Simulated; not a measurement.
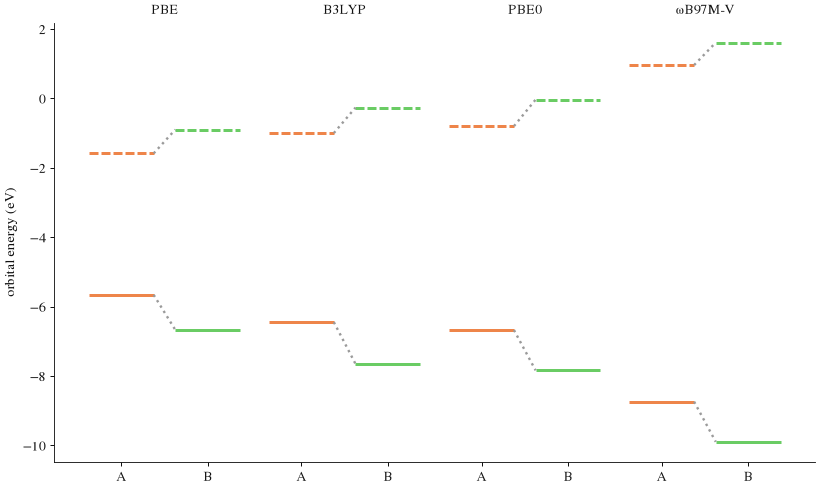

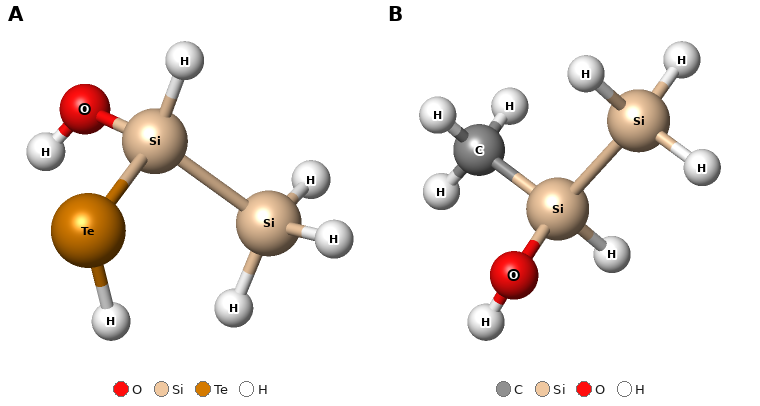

One change: A, Si₂H₆TeO (SMILES O[Si@H]([SiH3])[TeH]), becomes B, CH₈OSi₂ (SMILES C[Si@H](O)[SiH3]). TeH on Si is replaced by CH₃. HOMO (solid) and LUMO (dashed) computed in def2-TZVPP at PBE0-D4/def2-TZVP geometries, both minima by their frequencies, gas phase. Empty levels above zero depend strongly on the basis.

Question: What does the change do to HOMO and LUMO?

Answer: PBE: the HOMO falls by 1.01 eV, the LUMO rises by 0.69 eV, and the separation goes from 4.08 to 5.77 eV. B3LYP: the HOMO falls by 1.20 eV, the LUMO rises by 0.73 eV, and the separation goes from 5.45 to 7.38 eV. PBE0: the HOMO falls by 1.16 eV, the LUMO rises by 0.76 eV, and the separation goes from 5.88 to 7.80 eV. ωB97M-V: the HOMO falls by 1.16 eV, the LUMO rises by 0.65 eV, and the separation goes from 9.70 to 11.50 eV.

Question: Do the functionals agree on the effect?

Answer: They agree on the direction for both levels; the HOMO shift lies between −1.20 and −1.01 eV and the LUMO shift between 0.65 and 0.76 eV, while the separations themselves differ by up to 5.7 eV between functionals.

Note: core potentials past krypton; spin-orbit coupling is left out, and with Te it can shift these values.
